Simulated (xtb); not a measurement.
# GFN1-xTB run of CH6Al− ([AlMeH3]-)

What is the vertical ionisation energy of CH6Al− ([AlMeH3]-) at GFN1-xTB? 

Program for the calculation: xtb 6.7.1.

4 further runs of the same task are left out: 4 set aside as unsound or not needed.

## (1) The system as given

CH6Al− has 8 atoms, charge -1, and is taken as a singlet. SMILES: `[H][Al-]([H])([H])[CH3]`. The shape comes from GFN2-xTB, which is rough for such elements, and wasn't checked as a minimum.

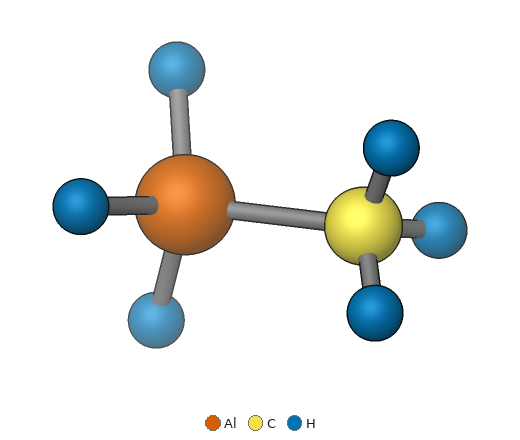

Viewed from a chosen angle; aluminium orange, carbon yellow, hydrogen blue.

## (2) Energy and forces at GFN1-xTB

The input, start.xyz:

```xyz
8

Al    -0.002930     0.003230    -0.986600
C      0.001260    -0.004150     1.062630
H     -1.002810     0.060270     1.507470
H      0.563690     0.833970     1.501810
H      0.450090    -0.909220     1.499150
H      1.528860    -0.014950    -1.530090
H     -0.750450     1.341990    -1.520820
H     -0.787700    -1.311140    -1.533550
```

Run with:

```bash
$ xtb -c -1 --grad --gfn 1 -P 1 -- start.xyz | tee out.txt
```

Standard output:

```text
* xtb version 6.7.1
[...]
          :  # basis functions                  26          :
[...]
          :  # electrons                        14          :
[...]
          :  Hamiltonian                  GFN1-xTB          :
[...]
          :  net charge                         -1          :
          :  unpaired electrons                  0          :
[...]
   *** convergence criteria satisfied after 7 iterations ***
[...]
         ::                     SUMMARY                     ::
         :::::::::::::::::::::::::::::::::::::::::::::::::::::
         :: total energy              -6.846205362265 Eh    ::
         :: gradient norm              0.005991650771 Eh/a0 ::
         :: HOMO-LUMO gap              7.283214029069 eV    ::
         ::.................................................::
         :: SCC energy                -6.903028881959 Eh    ::
         :: -> electrostatic           0.119171687051 Eh    ::
         :: repulsion energy           0.058343482458 Eh    ::
         :: dispersion energy         -0.001519962764 Eh    ::
         :: halogen bond corr.         0.000000000000 Eh    ::
         :: add. restraining           0.000000000000 Eh    ::
         :: total charge              -1.000000000000 e     ::
         :::::::::::::::::::::::::::::::::::::::::::::::::::::
[...]
         7        2.0000           -0.1985644              -5.4032 (HOMO)
         8                          0.0690888               1.8800 (LUMO)
[...]
     #   Z sym  total        # sym  WBO       # sym  WBO       # sym  WBO
 ---------------------------------------------------------------------------
     1  13 Al   3.521 --     7 H    0.851     6 H    0.851     8 H    0.851
                             2 C    0.841
     2   6 C    3.798 --     3 H    0.951     5 H    0.951     4 H    0.951
                             1 Al   0.841
     3   1 H    1.005 --     2 C    0.951
     4   1 H    1.005 --     2 C    0.951
     5   1 H    1.005 --     2 C    0.951
     6   1 H    0.946 --     1 Al   0.851
     7   1 H    0.947 --     1 Al   0.851
     8   1 H    0.946 --     1 Al   0.851
 ---------------------------------------------------------------------------
[...]
          | TOTAL ENERGY               -6.846205362265 Eh   |
          | GRADIENT NORM               0.005991650771 Eh/α |
          | HOMO-LUMO GAP               7.283214029069 eV   |
           -------------------------------------------------
[...]
```

Standard error:

```text
normal termination of xtb
```

Wall time 0.035 s (1 thread of Intel Xeon Platinum 8559C (Emerald Rapids), shared host).

## (3) Doublet neutral CH6Al, same level

The input, in.coord:

```
$coord angs
    -0.0029300     0.0032300    -0.9866000  Al
     0.0012600    -0.0041500     1.0626300  C
    -1.0028100     0.0602700     1.5074700  H
     0.5636900     0.8339700     1.5018100  H
     0.4500900    -0.9092200     1.4991500  H
     1.5288600    -0.0149500    -1.5300900  H
    -0.7504500     1.3419900    -1.5208200  H
    -0.7877000    -1.3111400    -1.5335500  H
$end
```

Run with:

```bash
$ xtb in.coord -c 0 --uhf 1 --gfn 1 --grad > run.log 2> xtb.err
```

Standard output:

```text
* xtb version 6.7.1
[...]
          :  # basis functions                  26          :
[...]
          :  # electrons                        13          :
[...]
          :  Hamiltonian                  GFN1-xTB          :
[...]
          :  net charge                          0          :
          :  unpaired electrons                  1          :
[...]
   *** convergence criteria satisfied after 24 iterations ***
[...]
         ::                     SUMMARY                     ::
         :::::::::::::::::::::::::::::::::::::::::::::::::::::
         :: total energy              -6.528093668388 Eh    ::
         :: gradient norm              0.038112253012 Eh/a0 ::
         :: HOMO-LUMO gap              7.717313706770 eV    ::
         ::.................................................::
         :: SCC energy                -6.584917188082 Eh    ::
         :: -> electrostatic           0.005260114351 Eh    ::
         :: repulsion energy           0.058343482458 Eh    ::
         :: dispersion energy         -0.001519962764 Eh    ::
         :: halogen bond corr.         0.000000000000 Eh    ::
         :: add. restraining           0.000000000000 Eh    ::
         :: total charge               0.000000000120 e     ::
         :::::::::::::::::::::::::::::::::::::::::::::::::::::
[...]
         7        1.3567           -0.4341834             -11.8147 (HOMO)
         8                         -0.1505773              -4.0974 (LUMO)
[...]
     #   Z sym  total        # sym  WBO       # sym  WBO       # sym  WBO
 ---------------------------------------------------------------------------
     1  13 Al   2.972 --     7 H    0.742     8 H    0.742     6 H    0.741
                             2 C    0.631
     2   6 C    3.517 --     3 H    0.946     5 H    0.946     4 H    0.946
                             1 Al   0.631
     3   1 H    0.991 --     2 C    0.946
     4   1 H    0.991 --     2 C    0.946
     5   1 H    0.991 --     2 C    0.946
     6   1 H    0.812 --     1 Al   0.741
     7   1 H    0.814 --     1 Al   0.742
     8   1 H    0.814 --     1 Al   0.742
 ---------------------------------------------------------------------------
[...]
          | TOTAL ENERGY               -6.528093668388 Eh   |
          | GRADIENT NORM               0.038112253012 Eh/α |
          | HOMO-LUMO GAP               7.717313706770 eV   |
           -------------------------------------------------
[...]
```

Standard error:

```text
normal termination of xtb
```

Run time: 0.035 s. Hardware: 1 thread of Intel Xeon Platinum 8559C (Emerald Rapids), shared host.

## (4) What came out

At GFN1-xTB:

```
                                           quantity         value
                       singlet CH6Al−: total energy   -6.84621 Eh
                        singlet CH6Al−: HOMO energy      -5.40 eV
                        singlet CH6Al−: LUMO energy       1.88 eV
                      singlet CH6Al−: HOMO–LUMO gap       7.28 eV
                  singlet CH6Al−: dispersion energy  -3.99 kJ/mol
           singlet CH6Al−: largest force on an atom    0.136 eV/Å
                doublet neutral CH6Al: total energy   -6.52809 Eh
               doublet neutral CH6Al: dipole moment        2.98 D
 doublet neutral CH6Al: HOMO energy (partly filled)     -11.81 eV
                 doublet neutral CH6Al: LUMO energy      -4.10 eV
           doublet neutral CH6Al: dispersion energy  -3.99 kJ/mol
    doublet neutral CH6Al: largest force on an atom    1.359 eV/Å
vertical detachment energy (to the doublet neutral)      8.656 eV
```

Removing an electron at fixed nuclei costs 8.66 eV (835 kJ/mol). No empirical shift is applied, and without it xTB methods put this difference several eV too high. Mulliken charges (singlet CH6Al−) run from -0.25 on C2 to -0.01 on Al1. Mulliken charges (doublet neutral CH6Al) run from -0.11 on H6 to +0.28 on Al1.
